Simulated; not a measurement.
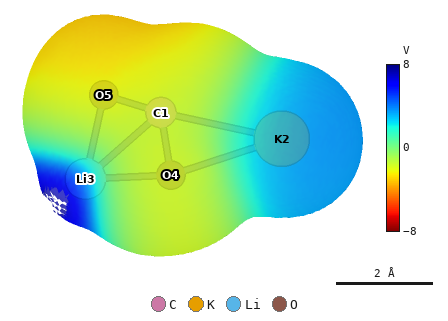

Figure 1: CKLiO₂. The electrostatic potential painted on the density surface at 0.002 e/bohr³, seen across its widest extent; the colour scale runs from red (negative) to blue (positive).

Geometry: PBE0-D3(BJ)/def2-SVP.

The calculation used isolated molecule in a Gaussian basis; Kohn-Sham density functional theory, functional PBE0.

Input file:

```
crystal:
  periodic: [false, false, false]
  atoms:
    - {symbol: C, position_ang: [1.202965, 0.007377, -0.446935]}
    - {symbol: K, position_ang: [1.684370, -2.255190, 0.763721]}
    - {symbol: Li, position_ang: [-0.685282, 0.698211, -1.097880]}
    - {symbol: O, position_ang: [0.085748, -0.706980, -0.269720]}
    - {symbol: O, position_ang: [1.074727, 1.121661, -1.025588]}
basis:
  gaussian:
    orbitals: def2-TZVPD
total_charge: 0
magnetization:
  spin_polarized: false
hamiltonian:
  xc: pbe0
output:
  forces: true
  orbitals: {seedname: orbitals}
```

Launched as:

```sh
dft run input.yaml --threads 1 --pin off --max-ram 2610MiB --events-out events.jsonl --progress --plain --runs-dir runs
```

> Which sites attract a positive test charge, and which a negative one?

A positive charge is drawn to the negative regions and a negative charge to the positive ones. The most negative region (about −3.2 V, or −74 kcal/mol for a unit charge) lies over C1 and O5, the most positive (about +6.6 V, or +152 kcal/mol for a unit charge) over Li3.

> What dipole moment does the calculation give?

Its dipole moment is 6.80 D.

Time and hardware: the run behind this (5 atoms in its input) took 9.3 s of wall time on one thread of Arm Neoverse V1. The host was shared, and the program was a development build.
